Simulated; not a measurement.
Consider BF2H···CH4.

Input

```
crystal:
  periodic: [false, false, false]
  atoms:
    - {symbol: B, position_ang: [-0.411390, -1.633667, 0.767493]}
    - {symbol: C, position_ang: [0.360221, 1.299488, -0.614125]}
    - {symbol: F, position_ang: [-1.186213, -1.924077, -0.252960]}
    - {symbol: F, position_ang: [-0.948744, -1.015177, 1.794474]}
    - {symbol: H, position_ang: [1.287140, 0.734715, -0.510160]}
    - {symbol: H, position_ang: [0.740281, -1.936786, 0.768511]}
    - {symbol: H, position_ang: [-0.336119, 0.750669, -1.248093]}
    - {symbol: H, position_ang: [-0.084393, 1.461606, 0.367813]}
    - {symbol: H, position_ang: [0.579118, 2.263129, -1.072856]}
basis:
  gaussian: {orbitals: def2-TZVPP}
hamiltonian: {xc: pbe0, dispersion: d4}
output: {orbitals: {seedname: orbitals}}
```

Command:

```sh
dft run in.yaml --threads 4 --pin off --events-out ev --progress --plain --max-ram 9574MiB
```

The product side of a reaction path; geometry: PBE0-D4/def2-TZVP.

Computed with an electronic-structure code, RKS PBE0-D4/def2-TZVPP.

Question: Predict the electron density and electron localisation function between the atoms.

Answer: C2···B1 (3.33 Å): the density falls to about 0.02 e/Å³ on the way; the ELF dips to about 0 between them (a weak contact between the two molecules).
B–F (1.31 Å): the density is about 2.3 e/Å³ at the midpoint; the ELF peaks at about 0.85 between the atoms, as expected for a shared but strongly polarised pair.
C–H (1.09 Å): ρ at the midpoint is about 2 e/Å³; the ELF climbs to about 1 towards the hydrogen, as it does in any bond to H: a covalent bond by its length.

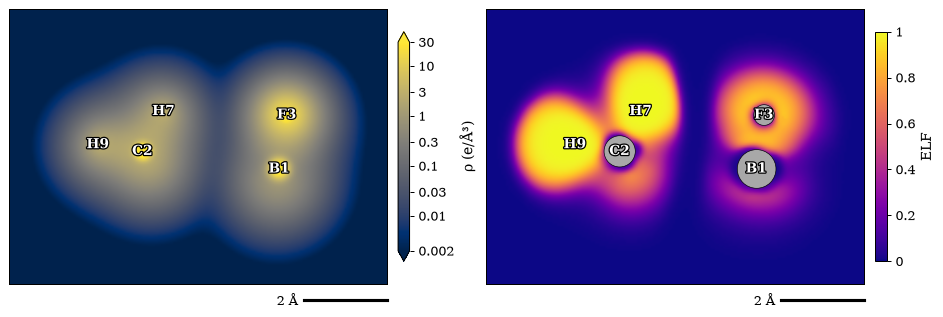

Computed electron density and electron localisation function on the plane of atoms H7, C2 and H9, in this order. Grey discs cover the atomic cores in the ELF map. 

The PBE0-D4/def2-TZVPP run behind this (9 atoms in its input) took 2.8 s of wall time on 4 threads of Arm Neoverse V1. The host was shared, so the time is rough. The program was a development build.
